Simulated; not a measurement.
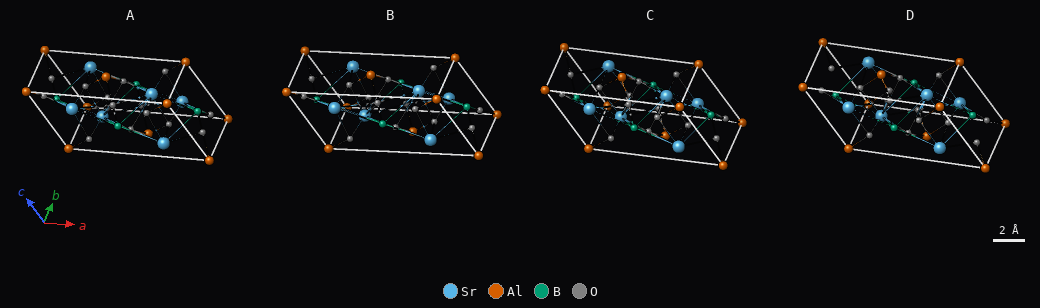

4 geometries from one relaxation of a crystal of Sr₂AlBO₆ (a generated structure, set up in C2/m) (coarse preliminary run), in shuffled order. The picture is a ball-and-stick view of the conventional cell (2 times the calculation's cell), seen from a free direction. Lengths and directions refer to the drawn axes.

These are results of DFT PBE, scalar-relativistic, plane waves, PAW, not measurements. Settings: plane-wave cutoff 420 eV; k-point mesh 4 × 4 × 4; occupations gaussian; smearing width 0.1 eV; collinear spin; cell and atoms relaxed; force threshold 0.04 eV/Å; at most 70 steps.

> Order the frames from highest to lowest energy.

D, C, A, B. They are steps 0, 10, 12, 22, at +2.343 eV per cell of the calculation, +1.019 eV per cell of the calculation, +0.405 eV per cell of the calculation relative to the last. The largest moves relative to the cell, 0.54 Å, are those of O atoms. Sr and B and Al stay in place. The volume changes by +0.5 %, with a 9.410 → 10.386 Å (+10.4 %), b 5.433 → 5.003 Å (−7.9 %), c 5.433 → 5.004 Å (−7.9 %), β 125.3° → 118.8°. Among the contacts that change: B–O 1.912 → 2.737 Å, O–Sr 2.965 → 2.544 Å, B–O 1.904 → 1.520 Å, Sr–Sr 3.842 → 3.538 Å. New bonds form: B–O (1.90 → 1.52 Å). Among the angles between lasting bonds that change: Sr–O–Sr 95.5° → 75.4°, Sr–O–Sr 178.9° → 159.1°, Sr–O–Al 82.2° → 100.5°. The space group (tolerance 0.01 Å) goes from C2/m (No. 12) to I4/mmm (No. 139). The energy falls by 2.343 eV per cell of the calculation in 19 accepted moves (22 points after the start). Largest force component: 1.3 eV/Å at the start, 0.003 eV/Å at the end. The pressure goes from −11.93 to 0.09 GPa. At 3 points the geometry stayed and the basis and grid were re-selected for the new cell (energy shift of 0.141 eV per cell of the calculation at most each time). The program noted that the starting moments weren't kept. The run may lie on a higher electronic state than the lowest, so the end point isn't shown to be the ground-state structure. The run took 8.7 min on 1 thread of Arm Neoverse V1, with other jobs on the host, peak memory 0.52 GiB.
